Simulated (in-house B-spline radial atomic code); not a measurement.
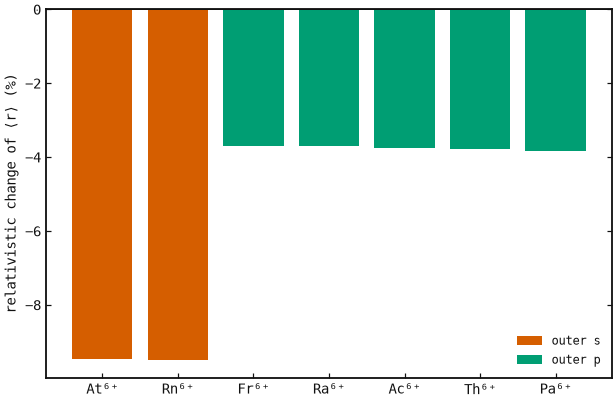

The effect of relativity on the mean radius of the outermost shell, taken as the one with the largest non-relativistic radius (j-weighted means). System: At⁶⁺, Rn⁶⁺, Fr⁶⁺, Ra⁶⁺, Ac⁶⁺, Th⁶⁺ and Pa⁶⁺. Level of theory: Hartree–Fock, non-relativistic against Dirac–Coulomb; calculated with a B-spline radial atomic code.

Q: Which outermost shell contracts most?

A: Rn⁶⁺ (6s, 1.89 to 1.71 bohr, −9.5 %).

Q: Does any expand?

A: No.
